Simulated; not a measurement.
## Single-point calculation of Al

System: Al (P6₃/mmc, 2 atoms in the cell).
Method: DFT, LDA, plane waves, PAW.

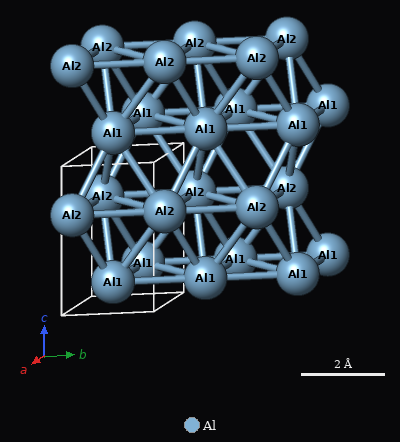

Fig. 1: The structure (ball-and-stick view of the cell of the calculation, repeated 2 × 3 × 2, seen slightly off an axis; atoms are numbered from 1 in the order of the input). An atom can appear more than once, as a periodic image. Near neighbours in the periodic cell (some may lie outside the picture): Al has 12 Al at 2.27 to 2.28 Å.

What the run reported:

| quantity | value |
| --- | --- |
| outcome | refused by the program |
| space group (tolerance 0.01 Å) | P6₃/mmc (194) |
| hardware | 1 thread of Arm Neoverse V1, 112 GiB of memory available, shared host |

What went wrong:

A setting was made wrong on purpose: a mesh with a zero or a mesh and a spacing (`kpoints.mp_grid.kspacing`). The program refused the input: “invalid value for `kpoints.mp_grid.kspacing`: mutually exclusive with `grid` — set one or the other”

Input file:
```yaml
crystal:
  lattice:
    - [2.2765898919, 0.0, 0.0]
    - [-1.138294946, 1.9715846804, 0.0]
    - [0.0, 0.0, 3.6956405576]
  atoms:
    - { symbol: Al, position: [0.3333333333, 0.6666666667, 0.25] }
    - { symbol: Al, position: [0.6666666667, 0.3333333333, 0.75] }
kpoints:
  mp_grid: { grid: [15, 15, 8], kspacing: 0.3 }
scf:
  occupations: { method: fermi_dirac, width: 0.08 }
  max_iter: 50
hamiltonian:
  xc: lda
  pseudopotentials: { kind: paw }
output:
  forces: true
  stress: true
  eigenvalues: true
basis:
  ecutwfc: 250
```

Launch command:
```bash
dft run input.yaml --threads 1 --pin off --max-ram 2048MiB --backend cpu --events-out ev --progress --plain --runs-dir out
```

The program's output:
```
Error: invalid value for `kpoints.mp_grid.kspacing`: mutually exclusive with `grid` — set one or the other
```

The run behind this (2 atoms in its input) lasted 0.08 s of wall time on one thread of Arm Neoverse V1. The machine was shared, and the program was a development build.
